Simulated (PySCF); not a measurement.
Molecule: C₄H₁₁BOS, SMILES CSBOC(C)C.

```xyz
18

C      3.4911    -0.3967     0.5092
S      1.7011    -0.3472     0.8119
B      1.0844     0.2508    -0.7826
O     -0.2221     0.4811    -1.0019
C     -1.2438     0.2686    -0.0305
C     -1.7188    -1.1704    -0.1029
C     -2.3448     1.2732    -0.2990
H      3.8879     0.6112     0.3319
H      3.9615    -0.8112     1.4105
H      3.7268    -1.0437    -0.3459
H      1.8596     0.4580    -1.6879
H     -0.8166     0.4590     0.9724
H     -2.5203    -1.3493     0.6289
H     -2.1082    -1.3918    -1.1086
H     -0.8946    -1.8651     0.1152
H     -3.1544     1.1667     0.4376
H     -2.7640     1.1189    -1.3051
H     -1.9547     2.2997    -0.2432
```

Vertical TDDFT excitations, CAM-B3LYP/def2-SVPD (IEF-PCM chloroform) with PySCF 2.14.0, at a PBE0-D3(BJ)/def2-SVP geometry (no frequency check).

**Where does it absorb, and how strongly?**

The lowest singlet lies at 6.18 eV (201 nm, f = 0.158); the brightest of the first 6 is S1 at 6.18 eV (201 nm), f = 0.158, mainly HOMO → LUMO (88 %). No singlet lies below 3.1 eV (beyond 400 nm), so at this level no vertical transition falls in the visible.


```
state  E (eV)  λ (nm)      f        main character
   S1    6.18     201  0.158    HOMO → LUMO (88 %)
   S2    6.43     193  0.005  HOMO → LUMO+2 (50 %)
   S3    6.57     189  0.001  HOMO−1 → LUMO (79 %)
   S4    6.80     182  0.055  HOMO → LUMO+1 (56 %)
   S5    7.42     167  0.001  HOMO → LUMO+3 (86 %)
   S6    7.76     160  0.033  HOMO → LUMO+4 (86 %)
```

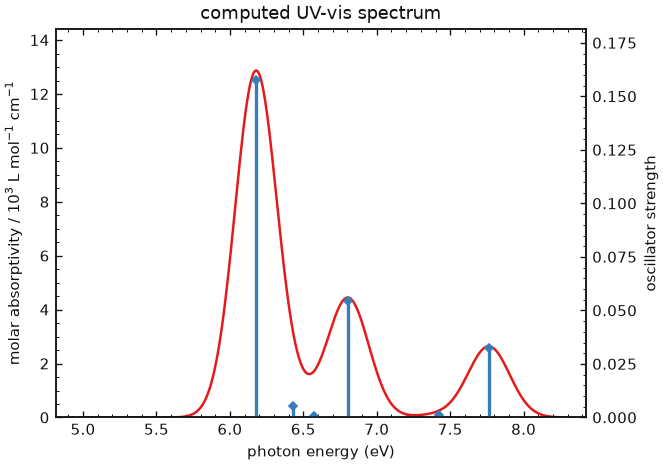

The lowest 6 singlet states are shown; each is broadened by a Gaussian of 1/e half-width 0.20 eV. Sticks give oscillator strengths (right axis).

Note: one conformer of a flexible molecule; core orbitals are frozen in the response.

The TDDFT CAM-B3LYP/def2-SVPD run behind this (18 atoms in its input) needed 59 s of wall time on one thread of Arm Neoverse V2, with a peak memory of 1.2 GiB. The host was shared, so the time is rough.
